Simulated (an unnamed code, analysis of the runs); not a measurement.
# Scatterers in a linear Rh chain, part 3 of 6

Aim: how strongly do single defects scatter electrons in this chain?

unnamed code; DFT PBEsol, plane waves, PAW; relaxation of a chain's period (the session's first sound run).

So far. Step 3 (Bands of the perfect wire): At the computed energy nearest the Fermi level there are 4 spin-up and 6 spin-down channels, and the thermal average gives 4.87 G₀. Step 4 (Relaxation of the scattering region, defect one Rh …): The largest force component on a free atom ends at 0.000 eV/Å, under the limit of 0.03. Mg ends nearest to Rh at 2.39 Å and Rh at 2.39 Å.

### 5. The open system, defect one Rh replaced by Mg

This step: DFT PBEsol, plane waves, PAW; transmission of a junction in a chain (unnamed code).

The cell is now read as a scatterer between two semi-infinite leads, named by two sites one period apart. The scattering states in its self-consistent potential are matched to the leads' states at each energy. One point across is taken, as for a wire in vacuum.

Contents of input.yaml:

```yaml
crystal:
  lattice:
    - [7.5, 0.0, 0.0]
    - [0.0, 7.5, 0.0]
    - [0.0, 0.0, 26.5206145564]
  atoms:
    - { symbol: Rh, position: [0.5, 0.5, 0.0], spin: 0.34 }
    - { symbol: Rh, position: [0.5, 0.5, 0.083389893], spin: 0.34 }
    - { symbol: Rh, position: [0.5, 0.5, 0.166779786], spin: 0.34 }
    - { symbol: Rh, position: [0.5, 0.5, 0.250169679], spin: 0.34 }
    - { symbol: Rh, position: [0.5, 0.5, 0.3293344802], spin: 0.28 }
    - { symbol: Rh, position: [0.5, 0.5, 0.4099633137], spin: 0.39 }
    - { symbol: Mg, position: [0.5, 0.5, 0.5] }
    - { symbol: Rh, position: [0.5, 0.5, 0.5900366863], spin: 0.39 }
    - { symbol: Rh, position: [0.5, 0.5, 0.6706655198], spin: 0.28 }
    - { symbol: Rh, position: [0.5, 0.5, 0.749830321], spin: 0.34 }
    - { symbol: Rh, position: [0.5, 0.5, 0.833220214], spin: 0.34 }
    - { symbol: Rh, position: [0.5, 0.5, 0.916610107], spin: 0.34 }
magnetization:
  spin_polarized: true
kpoints:
  mp_grid: { grid: [1, 1, 5] }
scf:
  occupations: { method: fermi_dirac, width: 0.05 }
hamiltonian:
  xc: pbesol
output:
  transmission:
    e_range: [-2, 2]
    de: 0.035
    kmesh: [1, 1]
    reduced_basis: true
    leads: [[11, 0]]
  dos: { projected: true, e_range: [-4, 3] }
  write_potential: true
  write_density: true
  volumetric_format: npy
  elf: true
```

Run with:

```
$ dft run input.yaml --threads 4 --pin off --max-ram 8192MiB --backend cpu --events-out ev --progress --plain --runs-dir out
```

Numbers of over 12 decimals in the logs are rounded to 6 here.

Log:

```text
[...]
Crystal: 12 atoms, lattice volume = 1491.785 Å³
Basis set: ecut = 420 eV, 29233 PW (Γ)
Bands: 121, of which v1, the nominal top of the filled ones, is band 99 counted from 1 (98 counted from 0)
Symmetry: 16 space group operations
[...]
k-points: 3 of 5
[...]
Starting moments: Σ|m| = 3.72 μB on 11 of 12 sites
[...]
SCF iter   1: F=—  HF=-71595.844398 eV  |F-HF|=—  |Δ(HF+E_count)|=         —  Δρ=1.82e-2 (↑1.82e-2 ↓1.45e-2)  dr2=6.19e0  dr2_m=5.87e-1  M=5.930 μB ∫|m|=5.989 μB  β_m=0.30  ethr=3.10e-3  ⟨swp⟩=6.7  Hψ=2557  notcnv=0  defer=8
[...]
SCF iter  34: F=-71595.419281 eV  HF=-71595.419281 eV  |F-HF|=7.28e-10  |Δ(HF+E_count)|=   1.86e-9  Δρ=2.15e-7 (↑1.41e-7 ↓2.15e-7)  dr2=1.16e-9  dr2_m=2.17e-10  M=3.388 μB ∫|m|=3.456 μB  ethr=9.96e-12  ⟨swp⟩=2.0  Hψ=1314  notcnv=0
SCF 1 converged in 34 iterations: F = -71595.419281 eV  dr2 = 1.16e-9
[...]
transmission: 66 of 396 steps passed
transmission: 99 of 396 steps passed
[...]
transmission: 396 of 396 steps passed
WARN: The output density's exchange-correlation potential varies sharply where the density is thin. Do not read a vacuum level from v_tot or v_xc, or from such a field of the output density. On a cell that repeats whose density bears no net charge and no dipole along the vacuum's axis use v_es (v_loc + v_h of the components); under efield.dipole_correction with no amplitude use v_es + v_field, which holds any externa [...]
SCF converged after 34 iterations
Magnetization: 3.3884 μB (100.1942 up, 96.8058 down)
Absolute magnetization: 3.4417 μB (∫|ρ↑−ρ↓|, with the PAW one-centre terms)
[...]
Per-site moments (μB) at R_I (Å): [(0.268960, 0.912265), (0.282701, 0.912265), (0.198027, 0.912265), (0.116523, 0.866043), (0.210981, 0.866043), (0.288785, 0.882060), (0.00635083, 0.984979), (0.288785, 0.882060), (0.210981, 0.866043), (0.116523, 0.866043), (0.198027, 0.912265), (0.282701, 0.912265)]
Free energy (F): -71595.419281 eV
[...]
Internal energy: -71595.112330 eV  (E = F + TS)
E sigma→0 (E₀):  -71595.265805 eV
Entropy (-TS):   -0.306951 eV (-25.579 meV/atom)
Fermi energy:    -2.269715 eV
[...]
--- Band table (eV; the first three rows and the last of 6) ---
  k-point 0 ↑: bands = [... 95 lower, -2.5347, -2.4973, -2.4890, -2.4882, -2.2269, -2.2269, -1.8809, -1.8547, ... 18 higher]
  k-point 1 ↑: bands = [... 95 lower, -2.5362, -2.5037, -2.4884, -2.4875, -2.2552, -2.2552, -2.0809, -1.8644, ... 18 higher]
  k-point 2 ↑: bands = [... 95 lower, -2.5317, -2.4875, -2.4865, -2.4860, -2.2997, -2.2997, -2.2983, -1.8548, ... 18 higher]
  k-point 2 ↓: bands = [... 95 lower, -2.3144, -2.3080, -2.2493, -2.2471, -2.1874, -2.1014, -2.1014, -1.6783, ... 18 higher]
--- Transmission ---
  basis      : 497 plane waves across, 33 finite elements along
  points     : 1, standing for a mesh of 1 x 1
[...]
crystal 0  : Rh1, at the sites [11, 0], period 2.2116 Å, over 15.48 Å; its Hamiltonian steps by up to 79.2 meV: too much for a lead, lay more layers or, if its atoms are ordered, name the step of that order
[...]
filled         : 74.4 meV over the level at which it is neutral
    channels       : 4.000000e0 up, 4.000000e0 down
[...]
junction   : crystal 0 to crystal 0, 0.41 to 24.72 Å
    transmission   : 1.067553e0 up, 1.050627e0 down
    error estimate : 2.305521e-4 up, 2.679820e-4 down from the reduction of the transverse basis, at the most 2.232704e-3 at 1.115000 eV
    conductance    : 1.4610e14 S/m² at 300 K (1.4623e14 on every other energy)
    error estimate : 0.1 % from the energy spacing and 0.0 % from band edges of the leads and from resonances (wavevectors taken as independent; lower de), 0.0 % from the reduction of the transverse basis, 1.9 % from the steps of its leads' Hamiltonians or their offsets (lay more layers), 0.1 % from the distance to neutral
    resistance     : 5.1191e-3 Ω µm² beyond half of each lead's own
```

Elapsed: 2.2 min, on 4 threads of Intel Xeon Platinum 8259CL at 2.50GHz (Skylake/Cascade Lake), shared host; peak memory 3.4 GiB.

Numbers from this step:

| Item | Value |
| --- | --- |
| energy at zero smearing | -71595.2658 eV |
| total moment | 3.388 μB |
| absolute moment | 3.442 μB |
| transmission at the energy nearest the Fermi level, spin up | 1.068 |
| transmission at the energy nearest the Fermi level, spin down | 1.051 |
| channels at the energy nearest the Fermi level, spin down | 4 |
| step of the lead's Hamiltonian | 79.2 meV |
| conductance of the junction | 1.061 G₀ |

The transmission by energy, zero at the Fermi level:

```csv
energy (eV),spin up,spin down
-2.000,0.850,0.790
-1.790,0.995,0.950
-1.720,1.01,0.985
-1.615,0.983,1.01
-1.405,0.798,0.935
-1.230,0.927,0.866
-1.195,0.917,0.895
-0.985,1.01,0.729
-0.845,0.997,1.02
-0.810,0.985,1.00
-0.600,0.962,0.866
-0.390,1.03,0.903
-0.215,1.05,0.990
-0.005,1.07,1.05
0.205,1.07,1.08
0.415,1.07,1.11
0.590,1.07,1.12
0.800,1.09,1.15
1.010,1.17,1.17
1.185,1.35,1.20
1.395,0.938,1.18
1.605,0.918,0.944
1.815,0.896,0.925
```

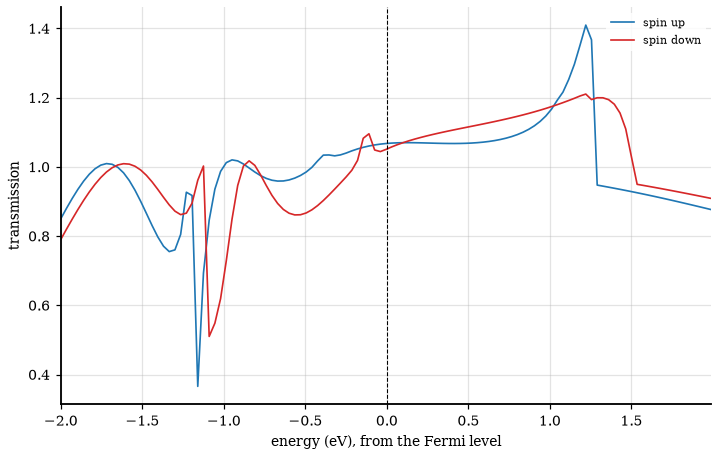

Transmission, plotted against energy.

Open channels of the lead against energy, zero at the Fermi level:

| energy (eV) | spin up | spin down |
| --- | --- | --- |
| -2.000 | 3 | 3 |
| -1.790 | 3 | 3 |
| -1.615 | 5 | 3 |
| -1.405 | 5 | 5 |
| -1.195 | 5 | 5 |
| -0.985 | 6 | 6 |
| -0.810 | 6 | 6 |
| -0.600 | 6 | 6 |
| -0.390 | 6 | 6 |
| -0.215 | 4 | 6 |
| -0.005 | 4 | 4 |
| 0.205 | 4 | 4 |
| 0.415 | 4 | 4 |
| 0.590 | 4 | 4 |
| 0.800 | 4 | 4 |
| 1.010 | 4 | 4 |
| 1.185 | 3 | 4 |
| 1.395 | 1 | 3 |
| 1.605 | 1 | 1 |
| 1.815 | 1 | 1 |

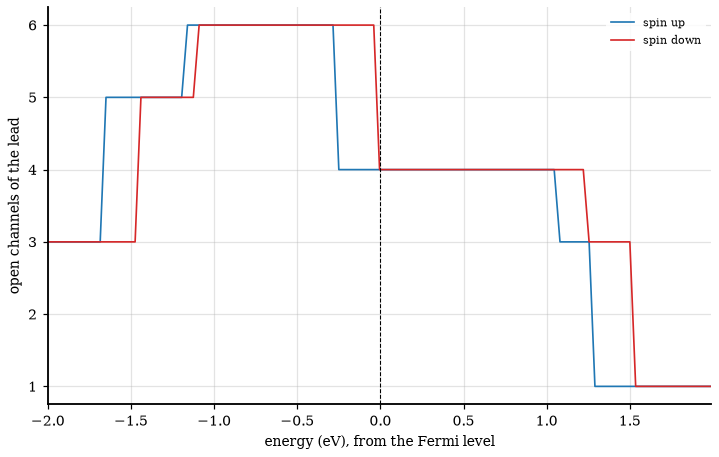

Open channels of the lead, plotted against energy.

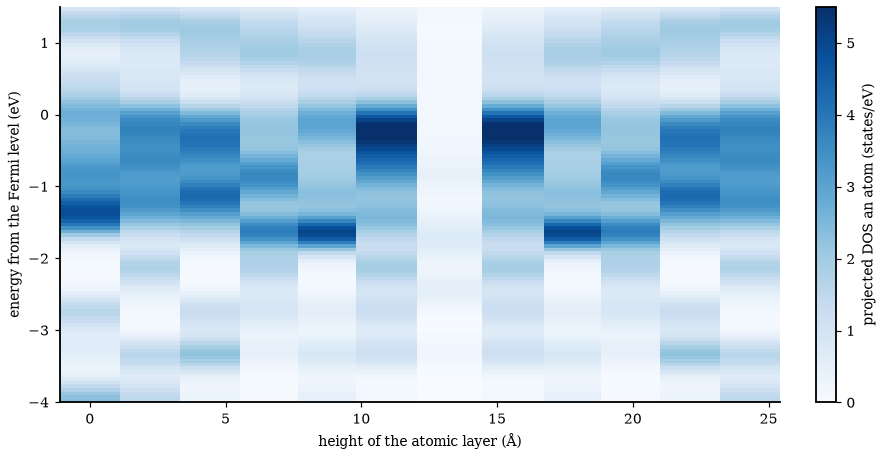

Projected DOS an atom over height of the atomic layer and energy from the Fermi level. Layers: Rh Rh Rh Rh Rh Rh Mg Rh Rh Rh Rh Rh (hydrogen named only where alone); broadened by a Gaussian of 0.15 eV, since few k-points sample the long cell.

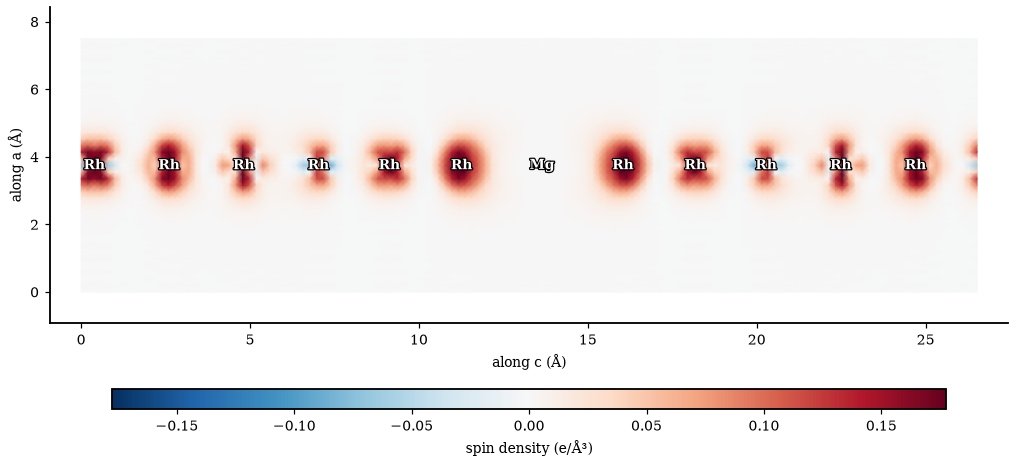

Spin density in the ca plane at fractional y = 0.500, with atoms of Rh and Mg within 0.2 Å of it.

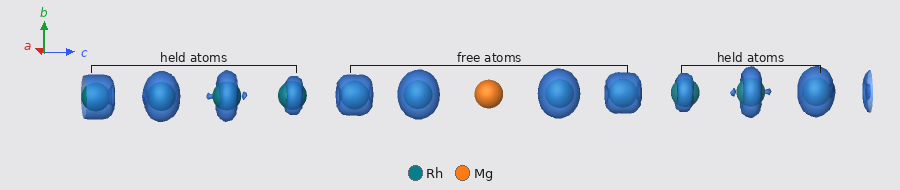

Surfaces of spin density = ±0.058 e/Å³, which hold about 50 % of the integral of its size. The two colours are the two signs.

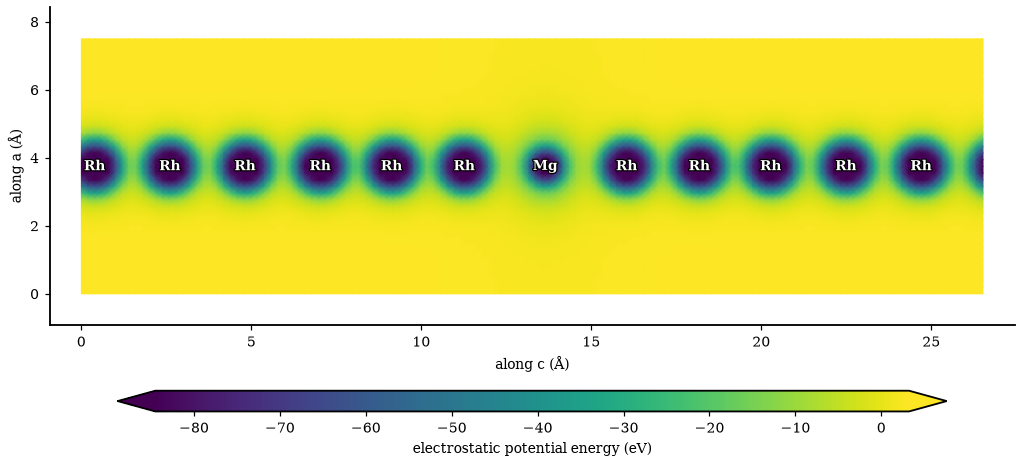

Electrostatic potential energy in the ca plane at fractional y = 0.500, with atoms of Rh and Mg within 0.2 Å of it. With pseudopotentials it is smooth inside the atoms' cores, unlike the true potential.

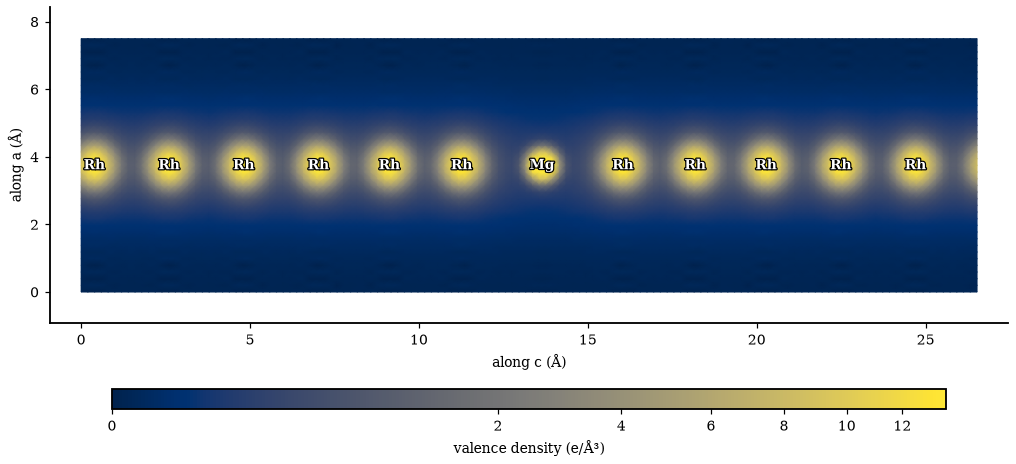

Valence density in the ca plane at fractional y = 0.500, with atoms of Rh and Mg within 0.2 Å of it. It is the smooth field of the valence electrons, not physical close to the nuclei. The colour scale is stretched toward low values.

By hand: the program gives 1.4610 × 10^14 S/m² over the cell's cross-section of 56.25 Å² = 5.625 × 10^-19 m², so one cell conducts 8.218 × 10^-5 S. Divided by G0 = 2e²/h = 7.748 × 10^-5 S this is 1.06 G0, a resistance of 12.2 kΩ.

The conductance is 1.06 G₀, with 4 spin-up and 4 spin-down channels open in the lead. The lead's Hamiltonian steps by 79.2 meV, which the program calls too much for a lead.

### 6. Conductance and thermopower from T(E)

This step: Landauer integrals over the computed T(E), interpolated linearly between its energies (analysis of the runs above).

Conductance and thermopower are moments of T(E) over the thermal window; sliding the window along E stands for a gate that leaves T(E) rigid.

Numbers from this step:

* conductance at 300 K, interpolated from T(E): 1.061 G₀
* thermopower at 300 K: -0.4175 μV/K
* Lorenz number over L0: 1.003
* spin polarisation of the transmission: 0.7578 %

T(E) held rigid; rough near sharp steps of T(E). Table of conductance at 300 K by shift of the leads' level:

```csv
shift of the leads' level (eV),conductance at 300 K (G₀)
-1.50,0.936
-1.25,0.850
-1.00,0.843
-0.75,0.963
-0.50,0.928
-0.25,1.01
0.00,1.06
0.25,1.08
0.50,1.09
0.75,1.11
1.00,1.17
1.25,1.22
1.50,0.982
```

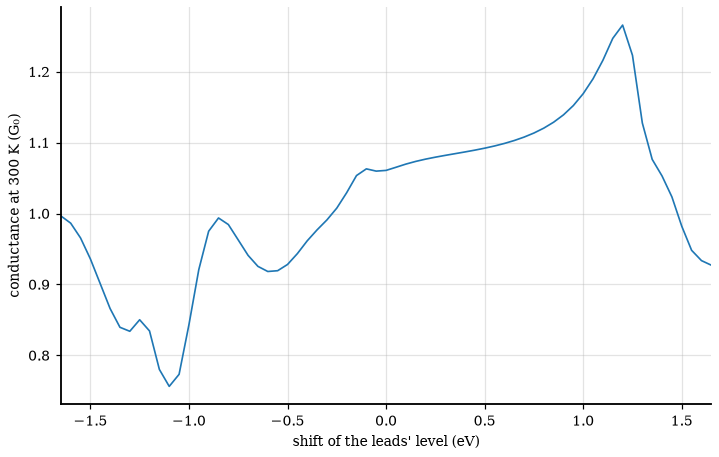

Conductance at 300 K, plotted against shift of the leads' level.

T(E) held rigid; rough near sharp steps of T(E). Thermopower at 300 K against shift of the leads' level:

```csv
shift of the leads' level (eV),thermopower at 300 K (μV/K)
-1.50,5.04
-1.25,-0.856
-1.00,-12.9
-0.75,3.30
-0.50,-1.89
-0.25,-2.75
0.00,-0.418
0.25,-0.361
0.50,-0.394
0.75,-0.831
1.00,-2.37
1.25,8.75
1.50,5.78
```

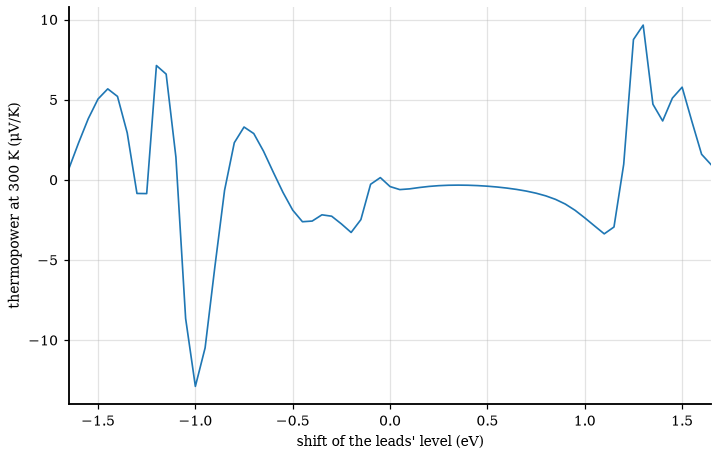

Thermopower at 300 K, plotted against shift of the leads' level.

The two levels move by half the bias each and T(E) is held rigid. Table of current from the zero-bias T(E) by bias:

| bias (V) | current from the zero-bias T(E) (μA) |
| --- | --- |
| 0.000 | 0 |
| 0.100 | 8.22 |
| 0.200 | 16.5 |
| 0.300 | 24.7 |
| 0.400 | 32.9 |
| 0.500 | 41.0 |
| 0.600 | 49.1 |
| 0.700 | 57.1 |
| 0.800 | 65.1 |
| 0.900 | 73.0 |
| 1.000 | 80.8 |
| 1.100 | 88.6 |
| 1.200 | 96.5 |
| 1.300 | 104 |
| 1.400 | 112 |
| 1.500 | 120 |
| 1.600 | 128 |
| 1.700 | 136 |
| 1.800 | 145 |
| 1.900 | 153 |
| 2.000 | 161 |

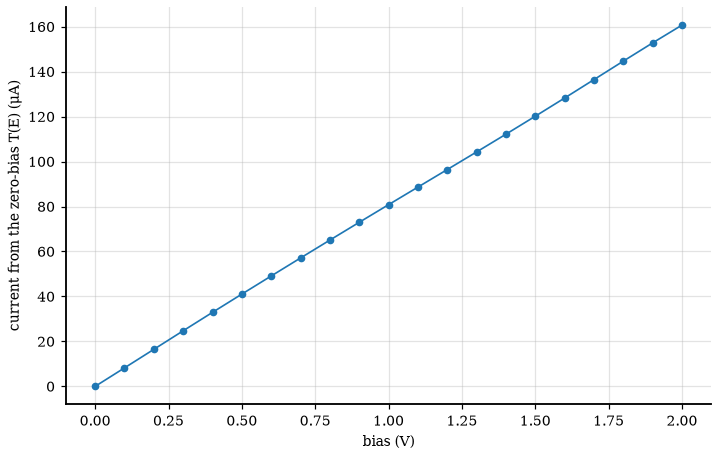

Current from the zero-bias T(E) against bias.

By hand, Mott's formula: S = −(π²k²T/3e) d ln T/dE, and π²k²T/3e = 7.33 μV/K × eV at 300 K. The computed T is 2.11 at -0.075 eV and 2.13 at +0.065 eV (both spins added), so d ln T/dE ≈ 0.0727 per eV and S ≈ -0.533 μV/K, against -0.418 from the integrals.

The thermopower is -0.418 μV/K. The Lorenz ratio is 1.00, where the Wiedemann-Franz law gives 1. Moving the level by up to 0.1 eV either way gives -0.61 to 0.14 μV/K.

(Continued in part 4 of 6.)

[Logs are printed without paths, hosts, clocks, repeated set-up lines and the standing remarks that a program may print on its own settings, such as how far it seeks lower states.]

[Hosts, paths, dates, database ids (printed as entryN), source tags and the programs' standing remarks are cut or masked in the printed files.]
